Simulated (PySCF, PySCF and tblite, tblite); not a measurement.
**C₈H₁₀: a path driven as rotation about a bond, and NMR exchange**

How fast is rotation about a bond in C₈H₁₀ (`C=CC1(C2C=C2)CC1`), and when do the exchanging lines merge?

Computed with tblite 0.8.0 (tight binding) and PySCF 2.14.0 (DFT, with response routines of our own); each step states its level. Atoms count from 0 throughout.

### Step 1. The starting structure

18 atoms, charge 0, multiplicity 1; geometry from: force field or distance geometry start.

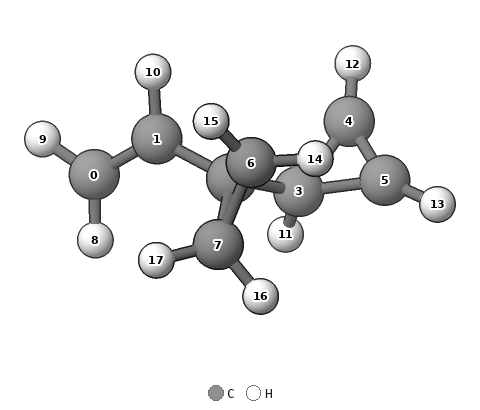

The starting geometry (carbon grey, hydrogen white), atoms numbered.

### Step 2. GFN2-xTB relaxation, start minimum

Job settings and geometry (Å):

```
{"job": {"xc": "GFN2-xTB", "basis": "xTB", "kind": "relax"}, "charge": 0, "multiplicity": 1}
C      2.303800    -0.985000    -0.426000
C      1.377100    -0.443100     0.387400
C      0.116000     0.195300    -0.003400
C     -1.023600    -0.799000    -0.294600
C     -1.724400    -1.394500     0.831400
C     -2.381900    -0.530300     0.101300
C     -0.128500     1.587700     0.577100
C      0.244600     1.457100    -0.858700
H      2.163000    -0.972800    -1.500200
H      3.191600    -1.443800    -0.028500
H      1.563500    -0.499800     1.467400
H     -0.911200    -1.446000    -1.154800
H     -1.692900    -2.061500     1.655700
H     -3.262000     0.015600    -0.089800
H     -1.145500     1.895700     0.820500
H      0.608600     2.002600     1.267000
H     -0.530800     1.650400    -1.597500
H      1.224000     1.777600    -1.166200
```

On the command line:

```
$ OMP_NUM_THREADS=1 python ens_run.py task.json out
```

One launch serves the whole session.

Log:

```text
step      E/eV     max force
  0    -600.25963    2.905
  1    -600.39852    1.382
  2    -600.43156    1.255
  3    -600.45466    0.638
  4    -600.47166    0.523
  5    -600.48637    0.344
  6    -600.49732    0.202
  7    -600.50149    0.158
  8    -600.50514    0.158
  9    -600.50694    0.131
 10    -600.50841    0.088
 11    -600.50958    0.095
 12    -600.51075    0.102
 13    -600.51199    0.099
 14    -600.51332    0.088
 15    -600.51458    0.116
 16    -600.51574    0.104
 17    -600.51681    0.084
 18    -600.51780    0.078
 19    -600.51868    0.073
 20    -600.51945    0.089
 21    -600.52016    0.072
 22    -600.52077    0.058
 23    -600.52115    0.051
 24    -600.52135    0.033
 25    -600.52146    0.025
 26    -600.52157    0.023
 27    -600.52167    0.022
 28    -600.52175    0.024
 29    -600.52183    0.023
 30    -600.52191    0.024
 31    -600.52199    0.021
 32    -600.52205    0.019
 33    -600.52210    0.019
 34    -600.52216    0.026
 35    -600.52225    0.037
 36    -600.52237    0.038
 37    -600.52250    0.032
 38    -600.52263    0.039
 39    -600.52276    0.037
 40    -600.52293    0.043
 41    -600.52313    0.050
 42    -600.52333    0.038
 43    -600.52351    0.033
 44    -600.52371    0.041
 45    -600.52401    0.061
 46    -600.52448    0.089
 47    -600.52506    0.087
 48    -600.52558    0.058
 49    -600.52597    0.048
 50    -600.52625    0.045
 51    -600.52655    0.057
 52    -600.52691    0.049
 53    -600.52730    0.041
 54    -600.52771    0.048
 55    -600.52819    0.083
 56    -600.52865    0.123
 57    -600.52949    0.102
 58    -600.53036    0.049
 59    -600.53080    0.056
 60    -600.53132    0.061
 61    -600.53201    0.077
 62    -600.53310    0.103
 63    -600.53437    0.097
 64    -600.53538    0.081
 65    -600.53569    0.103
 66    -600.53636    0.086
 67    -600.53677    0.078
 68    -600.53712    0.052
 69    -600.53735    0.054
 70    -600.53751    0.050
 71    -600.53773    0.036
 72    -600.53791    0.030
 73    -600.53810    0.042
 74    -600.53826    0.035
 75    -600.53843    0.026
 76    -600.53856    0.030
 77    -600.53867    0.029
 78    -600.53876    0.025
 79    -600.53883    0.018
 80    -600.53889    0.019
 81    -600.53897    0.025
 82    -600.53904    0.019
 83    -600.53910    0.021
 84    -600.53915    0.026
 85    -600.53922    0.026
 86    -600.53931    0.029
 87    -600.53942    0.025
 88    -600.53952    0.019
 89    -600.53958    0.015
 90    -600.53962    0.016
 91    -600.53966    0.016
 92    -600.53971    0.022
 93    -600.53976    0.018
 94    -600.53980    0.015
 95    -600.53983    0.012
 96    -600.53985    0.010
 97    -600.53988    0.009
 98    -600.53990    0.014
 99    -600.53992    0.016
100    -600.53995    0.017
101    -600.53999    0.016
102    -600.54006    0.020
103    -600.54015    0.023
104    -600.54026    0.027
105    -600.54040    0.027
106    -600.54057    0.036
107    -600.54080    0.050
108    -600.54110    0.053
109    -600.54108    0.104
110    -600.54164    0.065
111    -600.54192    0.046
112    -600.54238    0.055
113    -600.54262    0.047
114    -600.54297    0.046
115    -600.54322    0.036
116    -600.54323    0.066
117    -600.54352    0.024
118    -600.54360    0.021
119    -600.54378    0.038
120    -600.54384    0.026
121    -600.54392    0.015
122    -600.54397    0.015
123    -600.54405    0.022
124    -600.54417    0.029
125    -600.54433    0.037
126    -600.54450    0.037
127    -600.54463    0.031
128    -600.54475    0.047
129    -600.54488    0.035
130    -600.54513    0.043
131    -600.54531    0.042
132    -600.54561    0.073
133    -600.54592    0.051
134    -600.54617    0.076
135    -600.54651    0.101
136    -600.54683    0.045
137    -600.54712    0.068
138    -600.54739    0.068
139    -600.54759    0.040
140    -600.54783    0.075
141    -600.54809    0.070
142    -600.54843    0.055
143    -600.54870    0.053
144    -600.54890    0.096
145    -600.54928    0.068
146    -600.54978    0.085
147    -600.55095    0.106
148    -600.55229    0.088
149    -600.55330    0.118
150    -600.55262    0.299
151    -600.55522    0.124
152    -600.55601    0.104
153    -600.55739    0.121
154    -600.55872    0.392
155    -600.56199    0.089
156    -600.56381    0.083
157    -600.56171    0.388
158    -600.56621    0.086
159    -600.56736    0.075
160    -600.56876    0.292
161    -600.57142    0.114
162    -600.57225    0.068
163    -600.57333    0.118
164    -600.57423    0.066
165    -600.57554    0.078
166    -600.57723    0.079
167    -600.57839    0.072
168    -600.57904    0.066
169    -600.57981    0.075
170    -600.58043    0.104
171    -600.58105    0.100
172    -600.58183    0.063
173    -600.58253    0.061
174    -600.58303    0.062
175    -600.58338    0.044
176    -600.58361    0.040
177    -600.58380    0.044
178    -600.58396    0.033
179    -600.58414    0.029
180    -600.58424    0.027
181    -600.58436    0.026
182    -600.58448    0.024
183    -600.58462    0.026
184    -600.58474    0.022
185    -600.58483    0.021
186    -600.58490    0.020
187    -600.58496    0.019
188    -600.58501    0.014
189    -600.58502    0.009
190    -600.58503    0.009
191    -600.58504    0.008
192    -600.58504    0.006
193    -600.58505    0.005
194    -600.58505    0.005
195    -600.58505    0.004
196    -600.58505    0.004
197    -600.58506    0.004
198    -600.58506    0.004
199    -600.58506    0.002
```

Relaxing gained 0.325 eV and moved the atoms by 0.83 Å on average (rms).

### Step 3. Relaxed scan, rotation

Job settings and geometry (Å):

```
{"job": {"xc": "GFN2-xTB", "basis": "xTB", "coordinate": [["t", [1, 2, 3, 4], 0.1111111111111111], ["t", [1, 2, 3, 5], 0.1111111111111111], ["t", [1, 2, 3, 11], 0.1111111111111111], ["t", [6, 2, 3, 4], 0.1111111111111111], ["t", [6, 2, 3, 5], 0.1111111111111111], ["t", [6, 2, 3, 11], 0.1111111111111111], ["t", [7, 2, 3, 4], 0.1111111111111111], ["t", [7, 2, 3, 5], 0.1111111111111111], ["t", [7, 2, 3, 11], 0.1111111111111111]], "kind": "drive"}, "charge": 0, "multiplicity": 1}
C      2.571072    -0.378360    -0.013126
C      1.331851    -0.842102    -0.007827
C      0.096699    -0.046370    -0.187673
C     -1.166145    -0.866196    -0.129017
C     -1.890295    -1.082654     1.168783
C     -2.463465    -0.270570     0.332087
C      0.047392     1.367972     0.334013
C      0.114085     1.132123    -1.137187
H      2.800152     0.664589    -0.155258
H      3.416039    -1.030428     0.126183
H      1.161675    -1.901248     0.139387
H     -1.190463    -1.659225    -0.876909
H     -1.865825    -1.578249     2.107433
H     -3.266645     0.374927     0.073932
H     -0.886290     1.710075     0.756727
H      0.921266     1.751027     0.838043
H     -0.774353     1.310620    -1.724280
H      1.034492     1.350386    -1.656968
```

Log:

```text
point  coordinate     E/eV
  0      6.100     -600.57537
  1     -8.900     -600.55871
  2    -24.000     -600.54201
  3    -39.100     -600.53774
  4    -54.200     -600.54832
  5    -69.200     -600.56357
  6    -84.100     -600.57225
  7    -99.100     -600.57372
```

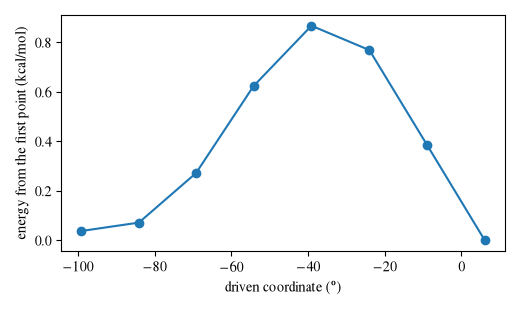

Energy along the scan.

### Step 4. Nudged elastic band, leg 1

Changed since step 3:

```diff
@@ -1,2 +1,2 @@
-{"job": {"xc": "GFN2-xTB", "basis": "xTB", "coordinate": [["t", [1, 2, 3, 4], 0.1111111111111111], ["t", [1, 2, 3, 5], 0.1111111111111111], ["t", [1, 2, 3, 11], 0.1111111111111111], ["t", [6, 2, 3, 4], 0.1111111111111111], ["t", [6, 2, 3, 5], 0.1111111111111111], ["t", [6, 2, 3, 11], 0.1111111111111111], ["t", [7, 2, 3, 4], 0.1111111111111111], ["t", [7, 2, 3, 5], 0.1111111111111111], ["t", [7, 2, 3, 11], 0.1111111111111111]], "kind": "drive"}, "charge": 0, "multiplicity": 1}
+{"job": {"xc": "GFN2-xTB", "basis": "xTB", "kind": "neb"}, "charge": 0, "multiplicity": 1}
 C      2.571072    -0.378360    -0.013126
```

Log:

```text
image   E - E0 / eV
  0       0.0000
  1       0.0157
  2       0.0401
  3       0.0470
  4       0.0320
  5       0.0158
  6       0.0110
```

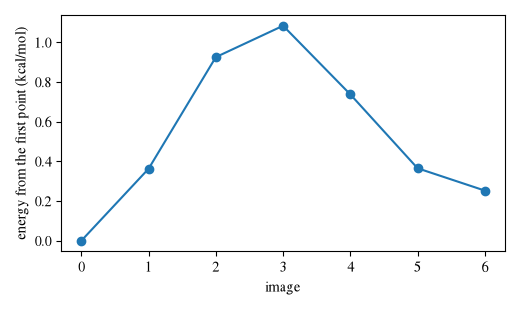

Energy along the band.

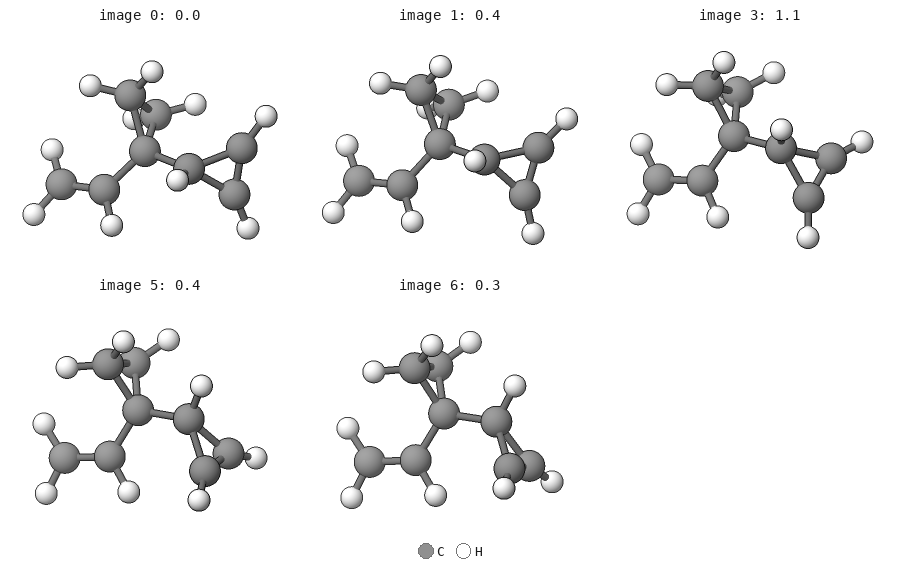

Images along the band, with energies in kcal/mol.

### Step 5. Saddle search, leg 1

Job settings and geometry (Å):

```
{"job": {"xc": "GFN2-xTB", "basis": "xTB", "kind": "saddle"}, "charge": 0, "multiplicity": 1}
C      2.417114    -0.363835     0.306840
C      1.143378    -0.722151     0.283653
C      0.018449     0.074975    -0.252138
C     -1.332100    -0.601855    -0.213562
C     -1.671490    -1.592808     0.862089
C     -2.238583    -0.430047     0.972825
C      0.039817     1.576903    -0.050823
C      0.273987     1.010112    -1.409228
H      2.764214     0.580592    -0.077900
H      3.174839    -1.009389     0.716257
H      0.858357    -1.684011     0.689917
H     -1.786146    -0.727902    -1.196031
H     -1.519867    -2.582243     1.217935
H     -2.876291     0.240707     1.493441
H     -0.902105     2.068106     0.142292
H      0.875063     2.003148     0.483963
H     -0.508652     1.114283    -2.146453
H      1.270018     1.045416    -1.823079
```

Log:

```text
step      E/eV     max force
  0    -600.53806   0.0159
  1    -600.53796   0.0487
  2    -600.53814   0.0182
  3    -600.53805   0.0254
  4    -600.53807   0.0083
  5    -600.53807   0.0010
lowest wavenumbers (cm-1): -52.6 90.7 198.0 224.4 272.8 287.1
```

Point group C1; 1 imaginary mode, 53i cm⁻¹, carried by C5, C4, H13, H12. Steps downhill from it reached both ends.

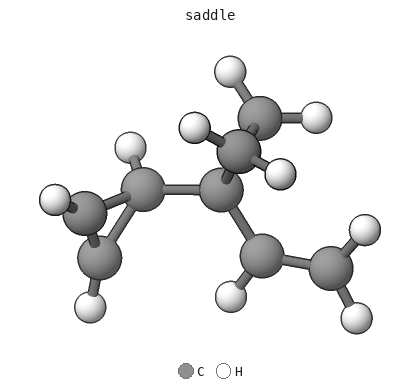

The saddle point.

### Step 6. Shieldings, start: PBE0/pcSseg-1

Job settings and geometry (Å):

```
{"job": {"kind": "nmr", "xc": "PBE0", "basis": "pcSseg-1", "pop": false}, "charge": 0, "multiplicity": 1}
C      2.571072    -0.378360    -0.013126
C      1.331851    -0.842102    -0.007827
C      0.096699    -0.046370    -0.187673
C     -1.166145    -0.866196    -0.129017
C     -1.890295    -1.082654     1.168783
C     -2.463465    -0.270570     0.332087
C      0.047392     1.367972     0.334013
C      0.114085     1.132123    -1.137187
H      2.800152     0.664589    -0.155258
H      3.416039    -1.030428     0.126183
H      1.161675    -1.901248     0.139387
H     -1.190463    -1.659225    -0.876909
H     -1.865825    -1.578249     2.107433
H     -3.266645     0.374927     0.073932
H     -0.886290     1.710075     0.756727
H      0.921266     1.751027     0.838043
H     -0.774353     1.310620    -1.724280
H      1.034492     1.350386    -1.656968
```

Log:

```text
coarse grid: 14888 points
cycle   1  E = -310.1977387505  dE =  1.356e+00  |g| = 4.137e-01  |ddm| = 3.865e+00
cycle   2  E = -310.2002151002  dE = -2.476e-03  |g| = 4.213e-01  |ddm| = 8.768e-01
cycle   3  E = -310.2468696389  dE = -4.665e-02  |g| = 3.977e-02  |ddm| = 4.701e-01
cycle   4  E = -310.2470708755  dE = -2.012e-04  |g| = 2.569e-02  |ddm| = 6.718e-02
cycle   5  E = -310.2472204246  dE = -1.495e-04  |g| = 7.181e-03  |ddm| = 3.188e-02
cycle   6  E = -310.2472319892  dE = -1.156e-05  |g| = 2.698e-03  |ddm| = 9.093e-03
cycle   7  E = -310.2472338019  dE = -1.813e-06  |g| = 2.261e-04  |ddm| = 2.300e-03
final grid: 143384 points
cycle   8  E = -310.2978528516  dE = -5.323e-05  |g| = 8.383e-03  |ddm| = 5.043e-02
cycle   9  E = -310.2978495183  dE =  3.333e-06  |g| = 9.228e-03  |ddm| = 1.919e-02
cycle  10  E = -310.2978715699  dE = -2.205e-05  |g| = 1.236e-03  |ddm| = 1.042e-02
cycle  11  E = -310.2978719187  dE = -3.487e-07  |g| = 3.555e-04  |ddm| = 1.487e-03
cycle  12  E = -310.2978719474  dE = -2.873e-08  |g| = 1.179e-04  |ddm| = 4.156e-04
cycle  13  E = -310.2978719506  dE = -3.253e-09  |g| = 2.777e-05  |ddm| = 1.314e-04
cycle  14  E = -310.2978719508  dE = -1.523e-10  |g| = 1.186e-05  |ddm| = 3.296e-05
converged SCF energy = -310.2978719508

GIAO shielding tensors (ppm)
atom      isotropic    diamagn.    paramagn.     s11        s22        s33       span
  0 C       73.659     256.008    -182.349    -40.302     88.697    172.582    212.884
  1 C       31.841     250.127    -218.286    -87.071     36.765    145.829    232.900
  2 C      159.043     250.964     -91.922    117.174    152.602    207.351     90.177
  3 C      162.205     235.277     -73.072    109.568    132.331    244.717    135.150
  4 C       60.454     256.237    -195.783    -83.657     79.931    185.086    268.743
  5 C       65.792     257.963    -192.171    -77.389     88.316    186.450    263.839
  6 C      166.389     251.481     -85.092    128.535    173.120    197.513     68.978
  7 C      163.290     252.368     -89.078    125.431    173.972    190.466     65.035
  8 H       26.922      33.244      -6.322     22.916     25.038     32.811      9.895
  9 H       26.552      28.898      -2.346     23.853     25.113     30.689      6.836
 10 H       24.702      31.650      -6.948     22.061     23.386     28.658      6.597
 11 H       29.517      29.486       0.031     22.908     26.860     38.782     15.874
 12 H       24.226      32.656      -8.430     20.931     25.429     26.318      5.387
 13 H       24.581      33.265      -8.684     21.015     25.969     26.759      5.744
 14 H       31.450      32.391      -0.942     25.503     30.188     38.657     13.154
 15 H       31.413      32.655      -1.243     25.760     28.655     39.823     14.062
 16 H       30.887      32.338      -1.452     24.635     28.811     39.214     14.578
 17 H       31.006      32.732      -1.726     25.513     28.445     39.058     13.545
```

Run time: 23 s. Hardware: 1 thread of AMD EPYC 7B13, shared host; peak memory 0.84 GiB.

Key values: HOMO -6.73 eV, LUMO -0.07 eV; dipole 0.88 D.

[end of part 1 of 3]
